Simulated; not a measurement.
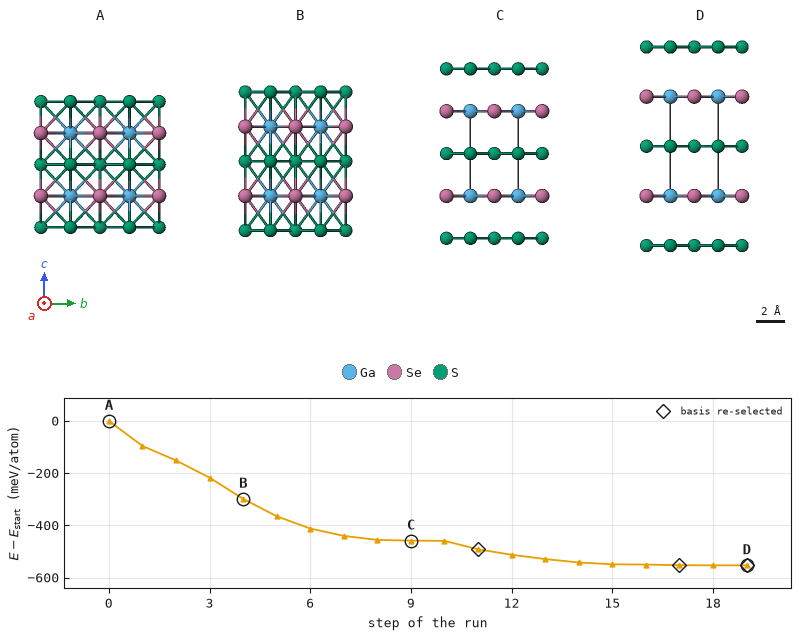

Frames of a relaxation of crystalline GaSeS2 (a generated structure, set up in P4/mmm) (coarse preliminary run), marked on the history of the run. A ball-and-stick model of the cell of the calculation, seen along the a axis.

All numbers below come from DFT PBE, scalar-relativistic, plane waves, PAW.

Input
```yaml
crystal:
  lattice:
    - [4.37746926, 0.0, 0.0]
    - [0.0, 4.37746926, 0.0]
    - [0.0, 0.0, 4.65604705]
  atoms:
    - { symbol: Ga, position: [0.0, 0.0, 0.0] }
    - { symbol: Se, position: [0.5, 0.5, 0.0] }
    - { symbol: S, position: [0.5, 0.0, 0.5] }
    - { symbol: S, position: [0.0, 0.5, 0.5] }
basis:
  ecutwfc: 420
kpoints:
  mp_grid: { grid: [4, 4, 4] }
hamiltonian:
  xc: pbe
scf:
  occupations: { method: gaussian, width: 0.1 }
  lower_state_search: "off"
output:
  forces: true
  stress: true
  eigenvalues: true
relax:
  adjacent_minimum: "off"
  f_tol: 0.04
  max_steps: 70
  cell: { stress_tol: 0.4 }
```

Run as
```bash
dft run input.yaml --threads 1 --pin off --max-ram 2560MiB --backend cpu --events-out ev --progress --plain --runs-dir out
```

### Describe the path.

Over 16 accepted moves (19 points after the start) the energy falls by 553 meV per atom. All forces vanish by symmetry, so only the cell relaxes. Pressure: −6.76 GPa at the start and 0.05 GPa at the end. At 3 points the geometry stayed and the basis and grid were re-selected for the new cell (energy shift of 32.5 meV per atom at most each time). No atom moves by more than 0.005 Å relative to the cell. The drawn cell changes as follows: a = b 4.377 → 3.538 Å (−19.2 %), c 4.656 → 7.353 Å (+57.9 %); the volume changes by +3.1 %. Near-neighbour distances that change, for instance: Ga1–S3 3.195 → 4.080 Å, Se2–S3 3.195 → 4.080 Å, Ga1–Se2 3.095 → 2.501 Å, S3–S4 3.095 → 2.501 Å. The space group stays P4/mmm (No. 123). Cost: 33 s on 1 thread of Intel(R) Xeon(R) 6975P-C (Granite Rapids), on a shared host, peak memory 0.44 GiB. Energy changes below include the shifts from bases selected anew. From step 0 to 4: volume −20.3 %, energy −298 meV per atom. From step 4 to 9: volume +10.8 %, energy −160 meV per atom. From step 9 to 19: volume +16.8 %, energy −94.6 meV per atom.
